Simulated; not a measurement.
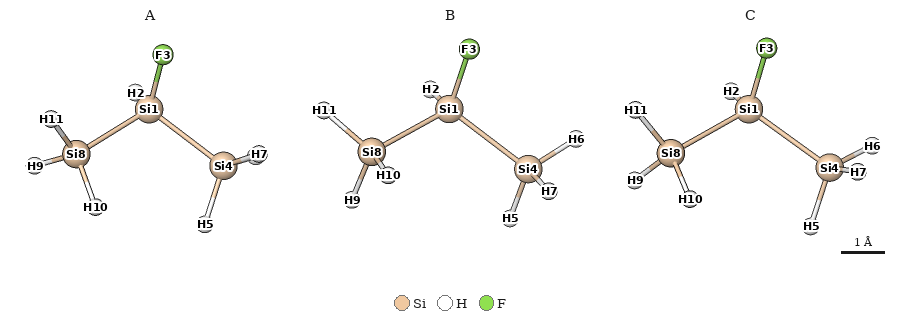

3 geometries from one relaxation of Si3H7F, in shuffled order. Style: ball-and-stick. Shown at a tilt.

The run prepares the start of a later molecular dynamics calculation, from a guessed geometry.

Method: RKS PBE-D4/6-31G. Set-up: no spin polarisation; force threshold 0.02 eV/Å; at most 40 steps.

**Put them in the order of the run, from the start to the converged end.**

A, C, B. They are steps 0, 5, 15, at +21.5 kcal/mol, +0.80 kcal/mol relative to the last. After 15 geometry steps the energy has fallen by 21.5 kcal/mol. Largest force component: 4.9 eV/Å at the start, 0.011 eV/Å at the end. The forces were under the threshold at step 7 (counted from 0), but the run went on from there. H10 moves most after the best rigid fit: 1.25 Å. Largest moves by element: H 1.25 Å, Si 0.25 Å, F 0.20 Å. Some distances before and after: Si1–Si4 2.218 → 2.369 Å, Si1–F3 1.590 → 1.737 Å, Si1–H2 1.460 → 1.523 Å, Si4–H6 1.460 → 1.512 Å. Bond angles that change, for instance: Si4–Si1–Si8 109.5° → 114.0°, H2–Si1–F3 109.5° → 106.8°, Si1–Si8–H9 109.5° → 107.4°. Among other motions, groups turn about Si1–Si8 by about 45°, Si1–Si4 by about 40°. The run took 38 s on 1 thread of AMD EPYC 7B13 (Zen 3) (shared host), peak memory 0.14 GiB.

Limits of the set-up: the basis has no polarisation functions, which atoms past neon need.
